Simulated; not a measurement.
# An O vacancy in rocksalt SrO, 63 atoms, charge 0, part 2 of 3

PAW. Earlier steps stand in the parts before.

### 4 Elastic band between the two sites

Contents of in.yaml:

```yaml
crystal:
  lattice:
    - [10.245493, 0.000000, 0.000000]
    - [0.000000, 10.245493, 0.000000]
    - [0.000000, 0.000000, 10.245493]
  atoms:
    - { symbol: O, position: [0.250044, 0.999958, 0.000173] }
    - { symbol: O, position: [0.250243, 0.999734, 0.500074] }
    - { symbol: O, position: [0.250422, 0.499920, 0.999845] }
    - { symbol: O, position: [0.749935, 0.999890, 0.000191] }
    - { symbol: O, position: [0.750144, 0.000016, 0.500083] }
    - { symbol: O, position: [0.750093, 0.499876, 0.000237] }
    - { symbol: O, position: [0.750361, 0.499871, 0.500154] }
    - { symbol: O, position: [0.000064, 0.249621, 0.000258] }
    - { symbol: O, position: [0.999157, 0.248489, 0.500066] }
    - { symbol: O, position: [0.000038, 0.749720, 0.000214] }
    - { symbol: O, position: [0.999054, 0.750613, 0.500118] }
    - { symbol: O, position: [0.500125, 0.249907, 0.000013] }
    - { symbol: O, position: [0.500913, 0.249028, 0.499779] }
    - { symbol: O, position: [0.500107, 0.750057, 0.000008] }
    - { symbol: O, position: [0.501349, 0.751092, 0.499915] }
    - { symbol: O, position: [0.000068, 0.999823, 0.250145] }
    - { symbol: O, position: [0.999787, 0.999907, 0.750198] }
    - { symbol: O, position: [0.998858, 0.499800, 0.248860] }
    - { symbol: O, position: [0.999364, 0.499875, 0.751228] }
    - { symbol: O, position: [0.500141, 0.999908, 0.249767] }
    - { symbol: O, position: [0.499990, 0.000131, 0.749771] }
    - { symbol: O, position: [0.500837, 0.500035, 0.248902] }
    - { symbol: O, position: [0.501442, 0.500128, 0.751105] }
    - { symbol: O, position: [0.250013, 0.248727, 0.248873] }
    - { symbol: O, position: [0.250251, 0.249110, 0.750952] }
    - { symbol: O, position: [0.250022, 0.750926, 0.249076] }
    - { symbol: O, position: [0.250006, 0.751196, 0.751454] }
    - { symbol: O, position: [0.749890, 0.249972, 0.250068] }
    - { symbol: O, position: [0.750133, 0.250107, 0.750113] }
    - { symbol: O, position: [0.750021, 0.749930, 0.250012] }
    - { symbol: O, position: [0.749891, 0.749949, 0.750029] }
    - { symbol: Sr, position: [0.999871, 0.999973, 0.000142] }
    - { symbol: Sr, position: [0.998653, 0.999707, 0.500066] }
    - { symbol: Sr, position: [0.998701, 0.499868, 0.999949] }
    - { symbol: Sr, position: [0.993468, 0.499893, 0.499918] }
    - { symbol: Sr, position: [0.500367, 0.000044, 0.000100] }
    - { symbol: Sr, position: [0.501345, 0.999893, 0.500125] }
    - { symbol: Sr, position: [0.501215, 0.499828, 0.999975] }
    - { symbol: Sr, position: [0.506690, 0.500227, 0.500061] }
    - { symbol: Sr, position: [0.249991, 0.248746, 0.000011] }
    - { symbol: Sr, position: [0.250011, 0.243294, 0.499921] }
    - { symbol: Sr, position: [0.249995, 0.751266, 0.000041] }
    - { symbol: Sr, position: [0.250157, 0.756494, 0.500120] }
    - { symbol: Sr, position: [0.750146, 0.249449, 0.000133] }
    - { symbol: Sr, position: [0.749908, 0.248355, 0.500083] }
    - { symbol: Sr, position: [0.750067, 0.750194, 0.000186] }
    - { symbol: Sr, position: [0.749940, 0.751342, 0.500151] }
    - { symbol: Sr, position: [0.250034, 0.999937, 0.248813] }
    - { symbol: Sr, position: [0.250291, 0.999957, 0.751386] }
    - { symbol: Sr, position: [0.249880, 0.499882, 0.243550] }
    - { symbol: Sr, position: [0.249898, 0.500166, 0.756436] }
    - { symbol: Sr, position: [0.749983, 0.999731, 0.249584] }
    - { symbol: Sr, position: [0.750037, 0.999812, 0.750666] }
    - { symbol: Sr, position: [0.749942, 0.499832, 0.248750] }
    - { symbol: Sr, position: [0.750041, 0.499883, 0.751387] }
    - { symbol: Sr, position: [0.000290, 0.250178, 0.250503] }
    - { symbol: Sr, position: [0.000258, 0.250112, 0.749512] }
    - { symbol: Sr, position: [0.000401, 0.749531, 0.250334] }
    - { symbol: Sr, position: [0.000409, 0.749614, 0.749706] }
    - { symbol: Sr, position: [0.499688, 0.250337, 0.250351] }
    - { symbol: Sr, position: [0.499695, 0.250435, 0.749606] }
    - { symbol: Sr, position: [0.499566, 0.749643, 0.250199] }
    - { symbol: Sr, position: [0.499807, 0.749586, 0.749947] }
  symmetry: { detect: false }
kpoints:
  mp_grid: { grid: [1, 1, 1], shift: [0.25, 0.25, 0.25] }
hamiltonian:
  xc: pbesol
scf:
  occupations: { method: fermi_dirac, width: 0.01 }
neb:
  images: 5
  f_tol: 0.06
  max_iterations: 90
  relax_end_points: true
  final_atoms:
    - { symbol: O, position: [0.250044, 0.999958, 0.000173] }
    - { symbol: O, position: [0.250243, 0.999734, 0.500074] }
    - { symbol: O, position: [0.250422, 0.499920, 0.999845] }
    - { symbol: O, position: [0.749935, 0.999890, 0.000191] }
    - { symbol: O, position: [0.750144, 0.000016, 0.500083] }
    - { symbol: O, position: [0.750093, 0.499876, 0.000237] }
    - { symbol: O, position: [0.750361, 0.499871, 0.500154] }
    - { symbol: O, position: [0.000064, 0.249621, 0.000258] }
    - { symbol: O, position: [0.999157, 0.248489, 0.500066] }
    - { symbol: O, position: [0.000038, 0.749720, 0.000214] }
    - { symbol: O, position: [1.250000, 0.500000, 0.500000] }
    - { symbol: O, position: [0.500125, 0.249907, 0.000013] }
    - { symbol: O, position: [0.500913, 0.249028, 0.499779] }
    - { symbol: O, position: [0.500107, 0.750057, 0.000008] }
    - { symbol: O, position: [0.501349, 0.751092, 0.499915] }
    - { symbol: O, position: [0.000068, 0.999823, 0.250145] }
    - { symbol: O, position: [0.999787, 0.999907, 0.750198] }
    - { symbol: O, position: [0.998858, 0.499800, 0.248860] }
    - { symbol: O, position: [0.999364, 0.499875, 0.751228] }
    - { symbol: O, position: [0.500141, 0.999908, 0.249767] }
    - { symbol: O, position: [0.499990, 0.000131, 0.749771] }
    - { symbol: O, position: [0.500837, 0.500035, 0.248902] }
    - { symbol: O, position: [0.501442, 0.500128, 0.751105] }
    - { symbol: O, position: [0.250013, 0.248727, 0.248873] }
    - { symbol: O, position: [0.250251, 0.249110, 0.750952] }
    - { symbol: O, position: [0.250022, 0.750926, 0.249076] }
    - { symbol: O, position: [0.250006, 0.751196, 0.751454] }
    - { symbol: O, position: [0.749890, 0.249972, 0.250068] }
    - { symbol: O, position: [0.750133, 0.250107, 0.750113] }
    - { symbol: O, position: [0.750021, 0.749930, 0.250012] }
    - { symbol: O, position: [0.749891, 0.749949, 0.750029] }
    - { symbol: Sr, position: [0.999871, 0.999973, 0.000142] }
    - { symbol: Sr, position: [0.998653, 0.999707, 0.500066] }
    - { symbol: Sr, position: [0.998701, 0.499868, 0.999949] }
    - { symbol: Sr, position: [0.993468, 0.499893, 0.499918] }
    - { symbol: Sr, position: [0.500367, 0.000044, 0.000100] }
    - { symbol: Sr, position: [0.501345, 0.999893, 0.500125] }
    - { symbol: Sr, position: [0.501215, 0.499828, 0.999975] }
    - { symbol: Sr, position: [0.506690, 0.500227, 0.500061] }
    - { symbol: Sr, position: [0.249991, 0.248746, 0.000011] }
    - { symbol: Sr, position: [0.250011, 0.243294, 0.499921] }
    - { symbol: Sr, position: [0.249995, 0.751266, 0.000041] }
    - { symbol: Sr, position: [0.250157, 0.756494, 0.500120] }
    - { symbol: Sr, position: [0.750146, 0.249449, 0.000133] }
    - { symbol: Sr, position: [0.749908, 0.248355, 0.500083] }
    - { symbol: Sr, position: [0.750067, 0.750194, 0.000186] }
    - { symbol: Sr, position: [0.749940, 0.751342, 0.500151] }
    - { symbol: Sr, position: [0.250034, 0.999937, 0.248813] }
    - { symbol: Sr, position: [0.250291, 0.999957, 0.751386] }
    - { symbol: Sr, position: [0.249880, 0.499882, 0.243550] }
    - { symbol: Sr, position: [0.249898, 0.500166, 0.756436] }
    - { symbol: Sr, position: [0.749983, 0.999731, 0.249584] }
    - { symbol: Sr, position: [0.750037, 0.999812, 0.750666] }
    - { symbol: Sr, position: [0.749942, 0.499832, 0.248750] }
    - { symbol: Sr, position: [0.750041, 0.499883, 0.751387] }
    - { symbol: Sr, position: [0.000290, 0.250178, 0.250503] }
    - { symbol: Sr, position: [0.000258, 0.250112, 0.749512] }
    - { symbol: Sr, position: [0.000401, 0.749531, 0.250334] }
    - { symbol: Sr, position: [0.000409, 0.749614, 0.749706] }
    - { symbol: Sr, position: [0.499688, 0.250337, 0.250351] }
    - { symbol: Sr, position: [0.499695, 0.250435, 0.749606] }
    - { symbol: Sr, position: [0.499566, 0.749643, 0.250199] }
    - { symbol: Sr, position: [0.499807, 0.749586, 0.749947] }
```

Started as:

```console
$ dft run in.yaml --threads 8 --pin off --max-ram 118750MiB --runs-dir r --events-out ev --progress --plain --backend cuda --devices 0, --max-vram 170GiB
```

Log:

```text
Pseudopotentials: kind: paw
Functional definition: PBEsol
  exchange = pbesol_x
  correlation = pbesol_c
parallel-image band execution: 3 concurrent image workers
NEB image 0
Crystal: 63 atoms, lattice volume = 1075.471 Å³
Basis set: ecut = 420 eV, 21079 PW (Γ), exchange–correlation on 144×144×144 points (8 copies of the dense FFT grid, shifted against one another)
Bands: 316, of which v1, the nominal top of the filled ones, is band 253 counted from 1 (252 counted from 0)
Symmetry: 1 space group operations
k-points: 1
Non-local potential: O, projectors of the file, l = 0: 2, l = 1: 2, l = 2: 1
Non-local potential: Sr, projectors of the file, l = 0: 3, l = 1: 2, l = 2: 2
PAW form: soft (Blöchl's): semilocal exchange-correlation on the pseudo side does not see the compensation charge
PAW frozen core: O, regenerated for the run's functional, and the local potential with it (the file was generated under x = pbe(κ = 0.804, μ = 0.2195149727645171), c = pbe(β = 0.06672455060314922))
PAW frozen core: Sr, regenerated for the run's functional, and the local potential with it (the file was generated under x = pbe(κ = 0.804, μ = 0.2195149727645171), c = pbe(β = 0.06672455060314922))
PAW one-centre angular grid: O, 110 points (default); XC on 64 Gauss nodes
PAW one-centre angular grid: Sr, 110 points (default); XC on 64 Gauss nodes
Initial density: superposition of atomic densities (neutral atoms: chi_scale 0, normalization atom), corrected by the library's trained network
Initial wavefunctions: pseudopotential atomic-orbital guess
Functional: x = pbesol(κ = 0.804, μ = 0.12345679012345678), c = pbesol(β = 0.046)
SCF iter   1: F=—  HF=-129231.660914 eV  |F-HF|=—  |Δ(HF+E_count)|=         —  Δρ=1.53e-2  dr2=3.08e0  ethr=1.77e-3  ⟨swp⟩=10.0  Hψ=1724  notcnv=0  defer=34
preconditioner: auto → Resta (q_TF=auto, 2.406 Å⁻¹)  ε∞=3.7  [insulator: Δε(μ)=1.268 eV  Ē_g=14.515 eV  σ=0.010 eV  W_gap=1.00  n_scr=250 (ndim 8)  ℏωp=23.8 eV  f_vac=0.000  D(μ)=0.00/eV (n_scr^D=0)  ε∞_Penn≈3.7]
SCF iter   2: F=—  HF=-129231.039328 eV  |F-HF|=—  |Δ(HF+E_count)|=   6.22e-1  Δρ=3.36e-3  dr2=3.64e-1  ethr=6.08e-4  ⟨swp⟩=2.0  Hψ=449  notcnv=0  defer=57
[... 4 lines of SCF cycles left out ...]
SCF iter   7: F=—  HF=-129230.930597 eV  |F-HF|=—  |Δ(HF+E_count)|=   5.38e-3  Δρ=1.00e-5  dr2=7.77e-7  ethr=4.09e-9  ⟨swp⟩=2.0  Hψ=512  notcnv=0  defer=57
SCF iter   8: F=-129230.930598 eV  HF=-129230.930597 eV  |F-HF|=1.32e-8  |Δ(HF+E_count)|=   2.27e-7  Δρ=2.33e-6  dr2=4.06e-8  ethr=1.98e-11  ⟨swp⟩=5.0  Hψ=1096  notcnv=0
SCF 1 converged in 8 iterations: F = -129230.930598 eV  dr2 = 4.06e-8
NSCF: frozen V_eff on 1 k-points
NEB image 6
[... 9 lines left out ...]
SCF 2 converged in 8 iterations: F = -129230.657330 eV  dr2 = 3.04e-8
NSCF: frozen V_eff on 1 k-points
NEB end point (image 0): max|allowed force component| = 2.036e-2 eV/Å (the criterion of neb.relax_end_points is 1.200e-2)
NEB end point (image 6): max|allowed force component| = 7.334e-1 eV/Å (the criterion of neb.relax_end_points is 1.200e-2)
NEB image 0, for its relaxation
[... 2 lines left out ...]
[... from here the SCF cycle lines were not kept, up to the last twenty ...]
[... 1 line left out ...]
NEB image 0, for its relaxation
[... 1 line left out ...]
NEB image 0, for its relaxation
[... 1 line left out ...]
NEB image 0, for its relaxation
[... 1 line left out ...]
NEB image 0
[... 1 line left out ...]
NSCF: frozen V_eff on 1 k-points
NEB end point (image 0): relaxed in 24 SCF iterations, 0.000808 eV lower, largest move of an atom 0.005 Å; not tested for a saddle point
NEB image 6, for its relaxation
[... 1 line left out ...]
NEB image 6, for its relaxation
[... 1 line left out ...]
NEB image 6, for its relaxation
[... 1 line left out ...]
NEB image 6, for its relaxation
[... 1 line left out ...]
NEB image 6, for its relaxation
NEB image 6
NSCF: frozen V_eff on 1 k-points
NEB end point (image 6): relaxed in 36 SCF iterations, 0.274083 eV lower, largest move of an atom 0.095 Å; not tested for a saddle point
NEB image 1
[... 1 line left out ...]
NEB image 2
[... 16 lines left out ...]
Harris-Foulkes:  -129228.314834 eV  (|F-HF|=1.78e-8)
Internal energy: -129228.314834 eV  (E = F + TS)
E sigma→0 (E₀):  -129228.314834 eV
Fermi energy:    11.150016 eV
--- Per-component energies (eV) ---
  E_band       = -1873.186637
  E_kinetic    = 13350.693602
  E_local      = -27822.571929  (includes V_loc(G=0)·N_el)
  E_nonlocal   = 8013.331657
  E_hartree    = 7582.730543
  E_xc         = -7818.508948
  E_vxc        = -8155.650360  (∫ρ·V_xc dr)
  E_paw        = -89334.602885  (= ΣΔE_a)
  E_vpaw       = -2424.526336  (= ΣTr[D̂ρ^β])
  E_aug_tail   = 0.074462  (compensation charges beyond the density's cutoff)
  E_ewald      = -33204.854378
  E_core_change = 5.393042  (= ΣΔE_core)
  E_smearing   = -0.000000  (= −TS)
  E_closure    = 0.000000  (closes the sum)
  Σ components = -129228.314834   (vs F -129228.314834, Δ=0.00e0)
--- Forces (eV/Å), atoms counted from 1 ---
  atom   1  O     -0.00015364     0.00409595     0.00348962
  atom   2  O     -0.00147762    -0.00120965    -0.00231920
[... 6 atoms left out ...]
  atom   9  O     -0.00739613    -0.00179190    -0.00255660
  atom  10  O      0.00153706     0.00087765    -0.01619467
[... 2 atoms left out ...]
  atom  13  O     -0.00606695     0.00106075    -0.00125660
[... 4 atoms left out ...]
  atom  18  O      0.00019621     0.00232007     0.00143126
  atom  19  O     -0.00830201    -0.00743737     0.01477858
[... 7 atoms left out ...]
  atom  27  O      0.00868628     0.01090687     0.01480872
[... 7 atoms left out ...]
  atom  35  Sr     0.01144330     0.00973333    -0.01440016
[... 3 atoms left out ...]
  atom  39  Sr     0.00247513     0.00238467    -0.00365044
[... 1 atom left out ...]
  atom  41  Sr     0.00069049     0.00418488    -0.00069800
[... 1 atom left out ...]
  atom  43  Sr    -0.00768782    -0.00566602    -0.01254864
[... 2 atoms left out ...]
  atom  46  Sr    -0.00989850     0.00622078    -0.01031641
[... 3 atoms left out ...]
  atom  50  Sr     0.00033671    -0.00327048     0.00448899
  atom  51  Sr    -0.00311969    -0.00239270     0.02067570
[... 7 atoms left out ...]
  atom  59  Sr     0.00061212     0.00039699     0.02129434
[... 4 atoms left out ...]
  max |Σ_I F_I| component: 5.12e-5 eV/Å
--- Band table (eV) ---
[... 1 line left out ...]
--- NEB band (7 images, 19 band iterations, 913 SCF iterations, 60 more in tests of the images' electronic states and relaxations of end points) ---
  forward barrier  = 2.616572 eV
  backward barrier = 2.616579 eV
  lagrangian_above_aufbau_ev (what the smearing adds, to first order; not taken off the barriers): saddle image -0.000000 eV, end points -0.000000 and -0.000000 eV
  climbing image's point = of a kind that is not told: behind the lead the path alone was read, along which the energy falls (a new band under neb.order_check: true reads the order) (curvature along the path: -2.32 eV/Å²)
  energies are F+E_penalty+E_count in eV, relative to image 0
  image     s (Å)  Δ vs image 0  max|band force component| (eV/Å)
      0    0.0000      0.000000                                 —
      1    0.6899      0.648790                          5.418e-2
      2    1.3798      1.991842                          5.686e-2
  *   3    2.0740      2.616572                          2.130e-2
      4    2.7678      1.992168                          5.799e-2
      5    3.4583      0.648450                          5.313e-2
      6    4.1487     -0.000007                                 —
  climbing-image geometry (image 3):
  cell:  # Å, volume = 1075.4707 Å³
    - [10.245493, 0.0, 0.0]
    - [0.0, 10.245493, 0.0]
    - [0.0, 0.0, 10.245493]
  atoms:
    - { symbol: O, position: [0.25071164575561306, 1.0037598133236014, 0.0009741330181550518] }
    - { symbol: O, position: [0.2506278332409555, 1.0086654384898495, 0.49935589490624394] }
[... 6 atoms left out ...]
    - { symbol: O, position: [0.9997718035701576, 0.24125838271422304, 0.499332321429088] }
[... 3 atoms left out ...]
    - { symbol: O, position: [0.4999447817006059, 0.25015079678443564, 0.4983829913428273] }
[... 4 atoms left out ...]
    - { symbol: O, position: [0.9984025479919099, 0.49819133673419497, 0.2485486519095073] }
[... 16 atoms left out ...]
    - { symbol: Sr, position: [0.9826700226288317, 0.48253991740324886, 0.4934743740220102] }
[... 3 atoms left out ...]
    - { symbol: Sr, position: [0.5084545253627302, 0.4989635238298846, 0.4999115085167705] }
[... 1 atom left out ...]
    - { symbol: Sr, position: [0.25091673640556783, 0.24150124954683155, 0.4997938278682153] }
[... 1 atom left out ...]
    - { symbol: Sr, position: [0.267387044256794, 0.7672417530303167, 0.49416063410410804] }
[... 6 atoms left out ...]
    - { symbol: Sr, position: [0.24714555601213298, 0.5025690153687806, 0.24374700131499574] }
    - { symbol: Sr, position: [0.2390792784285321, 0.5110704792231197, 0.7443425396395273] }
[... 12 atoms left out; the next input holds them all, rounded ...]
```

Wall time 32 s (1 × NVIDIA GB200 with 8 threads of Arm Neoverse-V2, shared host); peak host memory 2.5 GiB.

Images of the final band:

```
image  path (Å)  energy (eV)  O11: x      y  z (Å)
    0      0.00        0.000  10.236  7.693  5.123
    1      0.69        0.649  10.631  7.297  5.328
    2      1.38        1.992  11.062  6.866  5.567
    3      2.07        2.617  11.525  6.401  5.736
    4      2.77        1.992  11.990  5.938  5.567
    5      3.46        0.648  12.422  5.507  5.328
    6      4.15        0.000  12.818  5.111  5.123
```

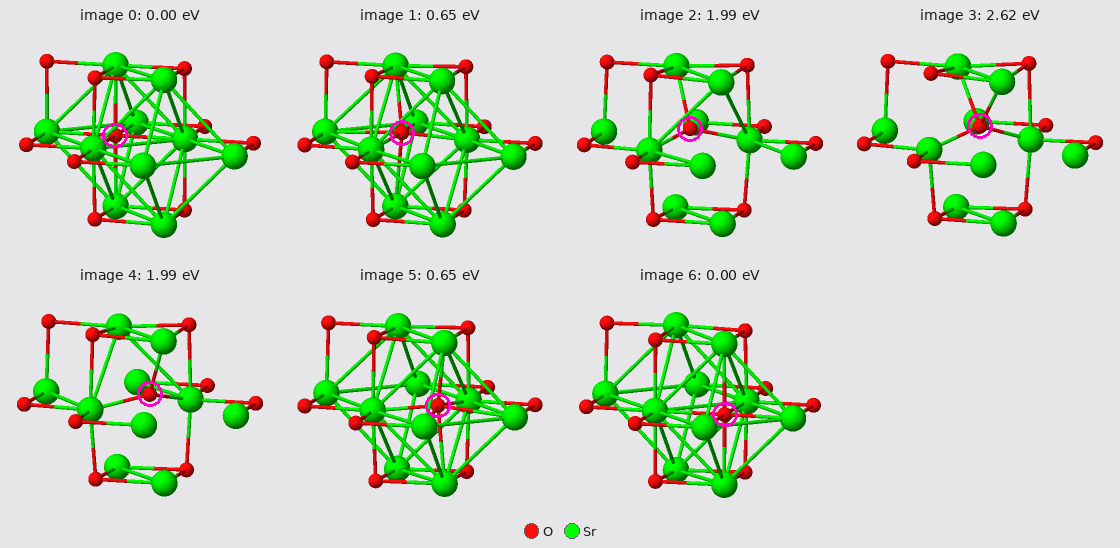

The atoms about the path in each image; O11 is ringed.

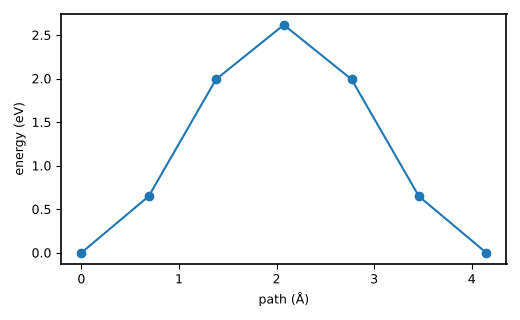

Energy along the path.

At the highest image the nearest atoms to O11 are Sr35 at 2.17 Å, Sr43 at 2.17 Å, Sr59 at 2.51 Å, Sr51 at 2.51 Å, O19 at 2.89 Å.

The barrier read from these images is 2.62 eV, at the single k point (¼, ¼, ¼) in a cell of 63 atoms; the order of the top was left open.

[end of part 2 of 3]
